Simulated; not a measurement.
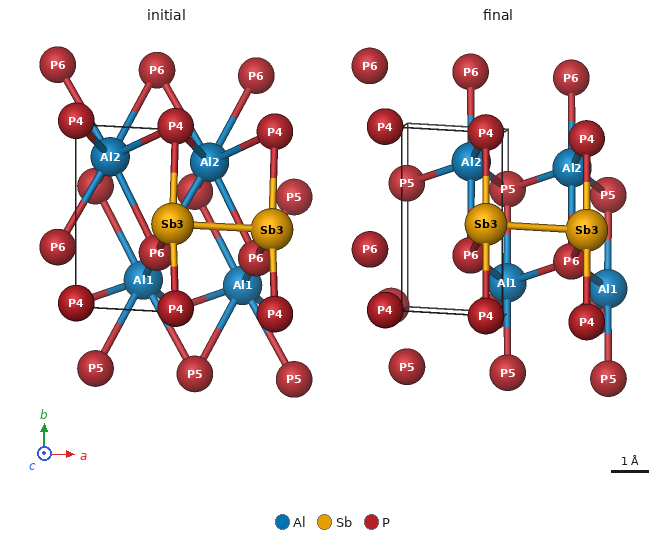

The structure of solid Al₂SbP₃ (built on the Ca2CuO3-71 type type) before (left) and after (right) a relaxation, at one scale.

Style: ball-and-stick. Shown: the cell of the calculation, reduced to other axes, repeated 2 × 1 × 1 with one cell outlined, along the c axis. Lengths and directions refer to the drawn axes.

Case: shaken.

The calculation used an electronic-structure code, DFT, PBEsol, plane waves, PAW.

Input
```yaml
crystal:
  lattice:
    - [-1.3769146022, 2.6434218797, 7.702561417]
    - [1.3621098268, -2.5669136959, 7.6740906508]
    - [1.3788554787, 2.567952729, -7.6767631406]
  atoms:
    - { symbol: Al, position: [0.8324084731, 0.3603154518, 0.5129260689] }
    - { symbol: Al, position: [0.1671821251, 0.6623008537, 0.5146072602] }
    - { symbol: Sb, position: [0.5173216173, -0.0181742636, 0.4931271228] }
    - { symbol: P, position: [-0.0200990159, 0.0056481998, -0.0142024378] }
    - { symbol: P, position: [0.3323450457, 0.8399620788, 0.5320584624] }
    - { symbol: P, position: [0.6781851323, 0.1734956184, 0.4967812945] }
kpoints:
  mp_grid: { grid: [8, 8, 8] }
hamiltonian:
  xc: pbesol
scf:
  occupations: { method: fermi_dirac, width: 0.05 }
relax:
  f_tol: 0.01
  cell: {}
  max_steps: 120
```

Command:
```bash
dft run input.yaml --threads 2 --pin off --max-ram 2211MiB --backend cpu --events-out ev --progress --plain --runs-dir out
```

Question: Describe what moved and what it gained.

Answer: Over 14 accepted moves (16 points after the start) the energy falls by 0.890 eV per cell of the calculation. Largest force component: 1.7 eV/Å at the start, 0.0012 eV/Å at the end. The pressure goes from −1.29 to 0.00 GPa. The line search rejected the trial step at point 12 of the run, counted from 0. At 1 point the geometry stayed and the basis and grid were re-selected for the new cell (energy shift of 0.1 meV per cell of the calculation at most each time). The atom that moves furthest relative to the cell is Al2 (0.97 Å roughly along +a). By element the largest moves are Al 0.97 Å, P 0.53 Å, Sb 0.41 Å. The volume changes by −0.7 %, with a 2.741 → 2.788 Å (+1.7 %), b 5.211 → 5.251 Å (+0.8 %), c 8.206 → 8.057 Å (−1.8 %), α 107.9° → 109.0°, β 99.5° → 101.3°. Some distances before and after: Al2–P5 3.738 → 2.582 Å, Al1–P6 3.663 → 2.559 Å, Al2–P4 2.786 → 3.849 Å, Al1–P5 2.874 → 3.843 Å. New near contacts form, among them: Al1–P6 (3.66 → 2.56 Å), Al2–P5 (3.74 → 2.58 Å). Among the angles between lasting bonds that change: Al1–P4–Al2 121.9° → 179.7°, Al2–P5–Sb3 176.8° → 145.7°, Al1–P6–Sb3 179.3° → 148.8°. The space group (tolerance 0.01 Å) goes from P1 (No. 1) to C2/m (No. 12). The run took 9.8 min on 2 threads of Arm Neoverse V1, with other jobs on the host, peak memory 0.81 GiB.
